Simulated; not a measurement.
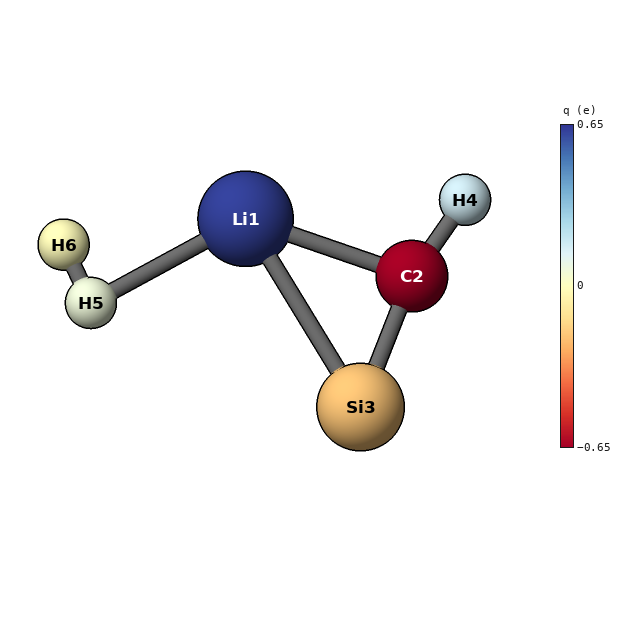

Atoms are coloured by their Mulliken charges. The geometry was computed by an optimisation with PBE0-D4/def2-TZVP. No frequency run is at hand to confirm it as a minimum. Level of theory: RKS PBE0-D4/def2-TZVP.

Question: Which atom carries the highest charge (most positive or least negative)?

Answer: Li1 (0.62 e).

Question: And the lowest?

Answer: C2 (−0.64 e).

Give the Mulliken charges atom by atom.

```
atom  value (e)
 Li1       0.62
  C2      −0.64
 Si3      −0.20
  H4       0.17
  H5       0.06
  H6      −0.01
```

Mulliken values depend strongly on the basis set and can even reverse the polarity of a bond.

The PBE0-D4/def2-TZVP run behind this (6 atoms in its input) took 12 s of wall time on 2 threads of Arm Neoverse V2. The host was shared, and the program was a development build.
